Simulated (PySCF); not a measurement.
C3H8OSi: geometry relaxation

System: C3H8OSi, SMILES CO[SiH]1CC1.
Method: PBE0-D3(BJ)/def2-SVP geometry optimisation, gas phase (PySCF 2.14.0).

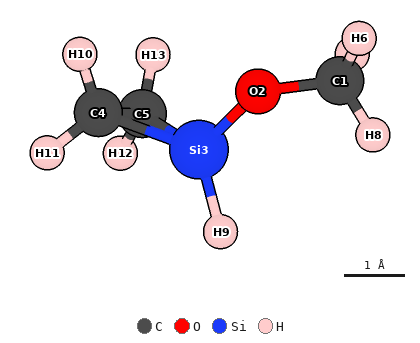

*The structure as given in the input (ball-and-stick view, seen at a tilt; atoms are numbered from 1 in the order of the input).*

Bond lengths as drawn: C–C 1.55 Å, C–H 1.06 to 1.12 Å, C–O 1.40 Å, C–Si 1.82 to 1.86 Å, H–Si 1.44 Å and O–Si 1.63 Å.

Input file
```
{"job": {"xc": "PBE0", "basis": "def2-SVP", "d3": "d3bj", "grid": 1, "shake": 0.01, "kind": "geom"}, "charge": 0, "multiplicity": 1}
C      2.116170     1.003510     0.549380
O      1.006550     0.212770     0.890240
Si     0.067690    -0.708930    -0.076110
C     -1.648600    -0.864730     0.508020
C     -1.519250    -0.052450    -0.800990
H      2.505270     1.447480     1.463270
H      1.788240     1.844090    -0.106400
H      2.883950     0.456560     0.027350
H      0.809900    -1.742780    -0.752640
H     -2.043780    -0.324880     1.382390
H     -2.203610    -1.813470     0.409080
H     -1.952240    -0.485880    -1.665780
H     -1.804460     1.011810    -0.716710
```

The first line tells a small driver script what to run in PySCF; the rest is the geometry in Å.

Hardware: 1 CPU thread, shared host.

Launch command:
```bash
OMP_NUM_THREADS=1 python <driver script> task.json out
```

What the program printed
```
step   0  E = -483.25068280  max force = 0.027956
step   1  E = -483.25545544  max force = 0.007217
step   2  E = -483.25587023  max force = 0.002378
step   3  E = -483.25595664  max force = 0.000797
step   4  E = -483.25598170  max force = 0.000437
step   5  E = -483.25598801  max force = 0.000309
optimisation converged
```

Trajectory as extended XYZ (Å, eV, eV/Å), 6 frames, from step=0 to step=5
```
13
Properties=species:S:1:pos:R:3:forces:R:3 step=0 energy=-13149.92087
C     2.1162    1.0035    0.5494   -1.4376   0.8108  -0.1960
O     1.0066    0.2128    0.8902    0.7001   0.3980   0.3565
Si    0.0677   -0.7089   -0.0761   -0.9246   0.5220   0.0900
C    -1.6486   -0.8647    0.5080   -0.9557  -0.7517   0.2347
C    -1.5192   -0.0524   -0.8010    0.6295   1.1276   1.0427
H     2.5053    1.4475    1.4633    0.3334   0.0562   0.3134
H     1.7882    1.8441   -0.1064    0.2353  -0.1905   0.1380
H     2.8840    0.4566    0.0273    0.7059  -0.5433  -0.3080
H     0.8099   -1.7428   -0.7526    0.3773  -0.6981  -0.3934
H    -2.0438   -0.3249    1.3824    0.3682   0.0448  -0.0541
H    -2.2036   -1.8135    0.4091    0.1922   0.0869  -0.0206
H    -1.9522   -0.4859   -1.6658   -0.4690  -0.6462  -1.1866
H    -1.8045    1.0118   -0.7167    0.2450  -0.2167  -0.0166
13
Properties=species:S:1:pos:R:3:forces:R:3 step=1 energy=-13150.05074
C     2.0500    1.2155    0.4042    0.3711  -0.1724   0.0384
O     1.1007    0.3283    0.9160   -0.2699  -0.1581   0.0891
Si    0.1140   -0.6794    0.0416    0.1093  -0.1014  -0.0707
C    -1.5926   -1.0261    0.6235    0.1675   0.3647   0.1722
C    -1.5033   -0.0822   -0.6182   -0.1700  -0.2689  -0.2640
H     2.5181    1.7450    1.2511   -0.0275   0.0096  -0.0934
H     1.6071    1.9621   -0.2721   -0.0709   0.0995  -0.0815
H     2.8577    0.6829   -0.1452   -0.1569   0.1322   0.0788
H     0.8774   -1.7456   -0.6582    0.0018   0.0755  -0.0561
H    -1.9307   -0.5607    1.5552   -0.0655   0.0319   0.0229
H    -2.0501   -2.0008    0.4589   -0.0502  -0.2184  -0.0214
H    -1.9237   -0.4999   -1.5491    0.1456   0.1524   0.1515
H    -1.8191    0.9536   -0.4570    0.0156   0.0536   0.0342
13
Properties=species:S:1:pos:R:3:forces:R:3 step=2 energy=-13150.06203
C     2.0318    1.2057    0.4131    0.0454  -0.0002  -0.0588
O     1.0915    0.2977    0.9137    0.0477  -0.0195   0.0399
Si    0.1240   -0.7026    0.0152   -0.0253   0.0043   0.1223
C    -1.5753   -1.0062    0.6380   -0.0255  -0.0150  -0.0418
C    -1.4921   -0.0859   -0.6243   -0.0756  -0.0771  -0.0402
H     2.4944    1.7385    1.2579   -0.0181  -0.0029   0.0029
H     1.5691    1.9555   -0.2540    0.0024   0.0084   0.0034
H     2.8406    0.7008   -0.1484   -0.0252   0.0081   0.0111
H     0.8763   -1.7634   -0.7019    0.0081   0.0474  -0.0254
H    -1.9084   -0.5206    1.5632    0.0392   0.0108  -0.0222
H    -2.0462   -1.9856    0.4957   -0.0063   0.0031  -0.0030
H    -1.9085   -0.4981   -1.5519   -0.0178   0.0258   0.0249
H    -1.7915    0.9567   -0.4655    0.0511   0.0069  -0.0131
13
Properties=species:S:1:pos:R:3:forces:R:3 step=3 energy=-13150.06438
C     2.0339    1.2033    0.4115   -0.0249   0.0371  -0.0404
O     1.0969    0.2954    0.9211    0.0177   0.0071   0.0282
Si    0.1225   -0.7005    0.0249   -0.0113  -0.0410   0.0230
C    -1.5796   -1.0074    0.6374   -0.0165  -0.0276  -0.0304
C    -1.4935   -0.0900   -0.6255   -0.0243   0.0001   0.0245
H     2.5029    1.7355    1.2525   -0.0026  -0.0007   0.0128
H     1.5649    1.9553   -0.2499    0.0096  -0.0126   0.0139
H     2.8357    0.6996   -0.1580    0.0068  -0.0190  -0.0080
H     0.8796   -1.7508   -0.7003    0.0124   0.0146  -0.0215
H    -1.9060   -0.5181    1.5624   -0.0027   0.0067  -0.0087
H    -2.0524   -1.9870    0.4957    0.0178   0.0328   0.0186
H    -1.9138   -0.4979   -1.5515   -0.0022  -0.0064  -0.0171
H    -1.7854    0.9550   -0.4693    0.0199   0.0088   0.0052
13
Properties=species:S:1:pos:R:3:forces:R:3 step=4 energy=-13150.06506
C     2.0296    1.2013    0.4075   -0.0172   0.0142  -0.0065
O     1.0990    0.2912    0.9259    0.0027   0.0048   0.0225
Si    0.1237   -0.7058    0.0312   -0.0045  -0.0207  -0.0126
C    -1.5811   -1.0076    0.6385    0.0008   0.0087  -0.0154
C    -1.4891   -0.0889   -0.6222   -0.0035   0.0080   0.0105
H     2.5026    1.7347    1.2457    0.0066  -0.0003   0.0013
H     1.5546    1.9517   -0.2504   -0.0007  -0.0072   0.0025
H     2.8275    0.6971   -0.1671    0.0120  -0.0060  -0.0076
H     0.8830   -1.7486   -0.7029    0.0059   0.0027  -0.0058
H    -1.9059   -0.5155    1.5623   -0.0056  -0.0005   0.0045
H    -2.0572   -1.9846    0.4975    0.0013   0.0041   0.0095
H    -1.9095   -0.4913   -1.5507   -0.0024  -0.0078  -0.0116
H    -1.7715    0.9587   -0.4644    0.0046   0.0000   0.0088
13
Properties=species:S:1:pos:R:3:forces:R:3 step=5 energy=-13150.06524
C     2.0265    1.1989    0.4049   -0.0102   0.0017  -0.0022
O     1.1009    0.2864    0.9290    0.0061   0.0011   0.0138
Si    0.1249   -0.7101    0.0336   -0.0031  -0.0046  -0.0159
C    -1.5814   -1.0059    0.6398    0.0024   0.0094  -0.0055
C    -1.4859   -0.0872   -0.6200    0.0037   0.0067  -0.0009
H     2.5040    1.7333    1.2401    0.0034  -0.0026  -0.0013
H     1.5449    1.9478   -0.2496    0.0003   0.0004  -0.0021
H     2.8219    0.6964   -0.1753    0.0042   0.0000  -0.0018
H     0.8845   -1.7495   -0.7054    0.0006  -0.0015   0.0034
H    -1.9043   -0.5121    1.5635   -0.0009  -0.0040   0.0043
H    -2.0611   -1.9810    0.5001   -0.0036  -0.0030   0.0028
H    -1.9074   -0.4864   -1.5498   -0.0004  -0.0029   0.0008
H    -1.7619    0.9617   -0.4602   -0.0024  -0.0006   0.0046
```

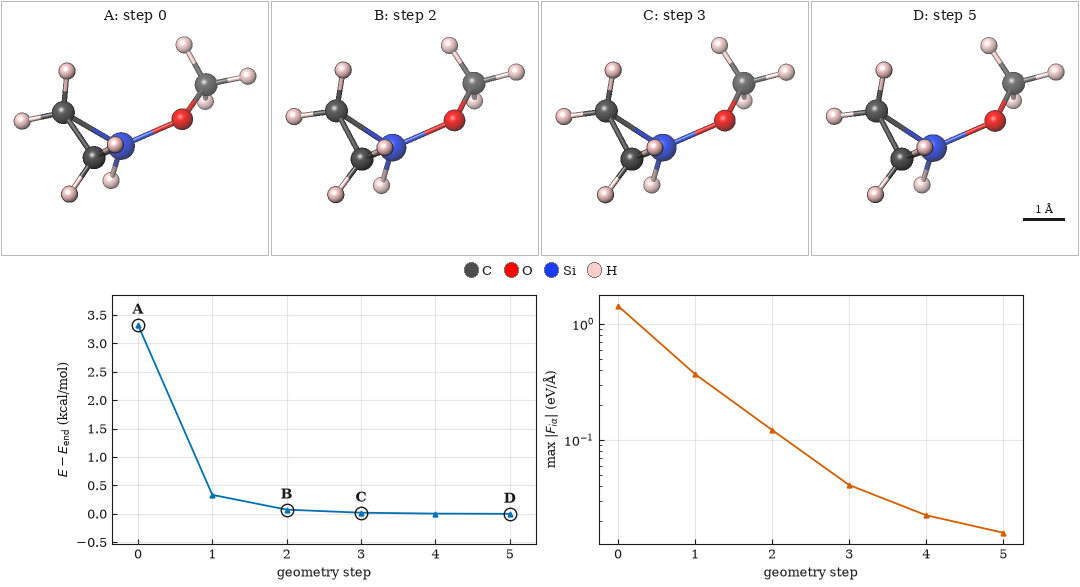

*Frames of the relaxation (ball-and-stick view, seen at a tilt) above the curves, on which the letters mark them (steps are counted from 0).*

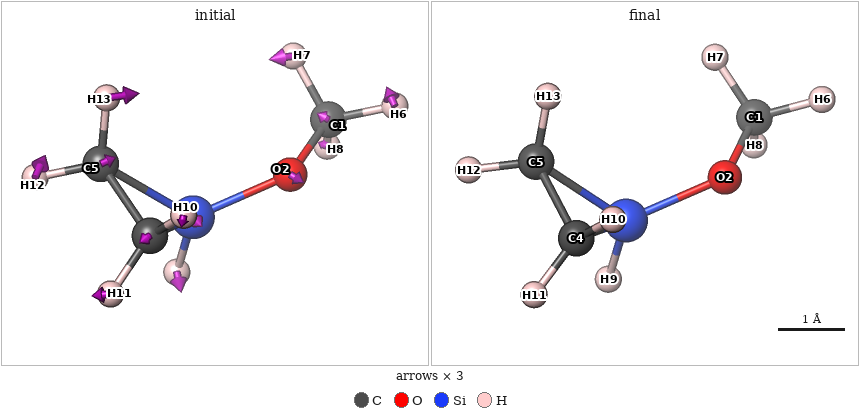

*Before (left) and after (right) the relaxation, at one scale (ball-and-stick view, seen at a tilt). The pink arrows give the displacements, magnified 3 times.*

After 5 geometry steps the energy has fallen by 3.33 kcal/mol. Largest force component: 1.4 eV/Å at the start, 0.016 eV/Å at the end. H13 moves most after the best rigid fit: 0.18 Å. Largest moves by element: H 0.18 Å, Si 0.09 Å, C 0.09 Å, O 0.09 Å. Among the contacts that change: Si3–H9 1.441 → 1.484 Å, C5–H12 1.060 → 1.096 Å, C1–H8 1.078 → 1.105 Å, O2–Si3 1.632 → 1.658 Å. Among the angles that change: Si3–C4–H10 123.5° → 118.7°, O2–Si3–C4 113.6° → 117.8°, H10–C4–H11 108.2° → 112.3°. (Atoms are counted from 1 in the order of the input.)

Summary

- outcome: converged
- total energy: −483.255988 hartree
- dipole moment: 1.15 D
- point group: C1
- wall time: 27 s
- peak memory: 0.48 GiB

Hardware: one thread of Arm Neoverse V1. The machine was shared with other jobs.
